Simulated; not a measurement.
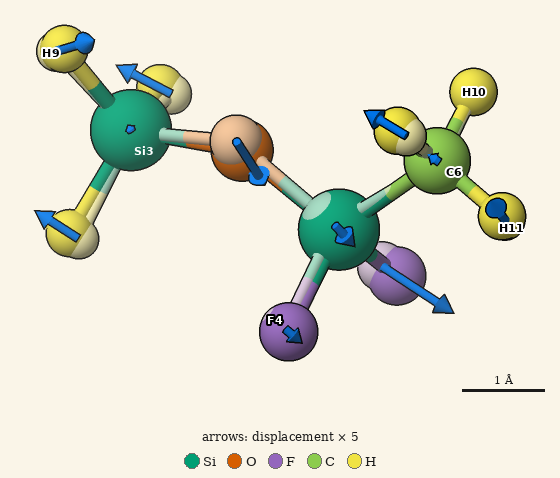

A relaxation of CH₆F₂OSi₂. The starting structure is drawn faded, the final one solid; blue arrows show the displacements, 5 times their true length. The two geometries are superimposed by the best rigid fit.

A ball-and-stick model, seen at a tilt.



The calculation used RKS PBE0-D4/def2-TZVP. Set-up: force threshold 0.005 eV/Å; at most 200 steps.

What happened in the run?

An F atom moves most after the best rigid fit: 0.22 Å. By element the largest moves are F 0.22 Å, O 0.21 Å, H 0.17 Å, Si 0.09 Å, C 0.04 Å. Near-neighbour distances that change, for instance: O–Si 1.663 → 1.643 Å, O–Si 1.627 → 1.608 Å. Bond angles that change, for instance: Si–O–Si 138.4° → 149.2°. Over 13 accepted moves (14 points after the start) the energy falls by 0.48 kcal/mol. The largest force component goes from 0.6 to 0.0043 eV/Å. The line search rejected the trial step at point 13 of the run, counted from 0. The run took about 15 s of wall time on a shared GPU.

Hardware used: one NVIDIA H100 GPU, with 4 threads of AMD EPYC 7R13. The host and GPU were shared with other jobs. The program was a development build.
